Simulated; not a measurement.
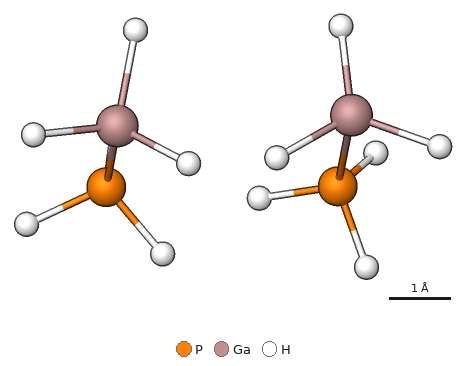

Two geometries of GaPH$_{6}$ (coarse preliminary run), drawn at one scale. One is the start of a relaxation, the other its converged end. The picture is a ball-and-stick view, seen from a free direction.

These are results of RKS PBE-D4/def2-SVP, not measurements. Settings: force threshold 0.03 eV/Å; at most 200 steps.

### Which of the two is the end point?

The right one is the relaxed one. The start comes from a force field. Over 15 accepted moves (17 points after the start) the energy falls by 68.8 kJ/mol. The largest force component goes from 2.4 to 0.012 eV/Å. The line search rejected the trial steps at points 9, 12 of the run, counted from 0. The forces were under the threshold at step 4 (counted from 0), but the run went on from there. An H atom moves most after the best rigid fit: 0.61 Å. By element the largest moves are H 0.61 Å, Ga 0.36 Å, P 0.08 Å. Near-neighbour distances that change, for instance: Ga–P 2.254 → 2.544 Å, Ga–H 1.628 → 1.586 Å, H–P 1.461 → 1.430 Å, H–P 1.412 → 1.431 Å. Among the angles between lasting bonds that change: H–P–H 112.9° → 97.7°, P–Ga–H 110.7° → 96.6°, P–Ga–H 110.3° → 96.4°. Among other motions, groups turn about Ga–P by about 40°. The run took of the order of 50 core-seconds on a shared host.
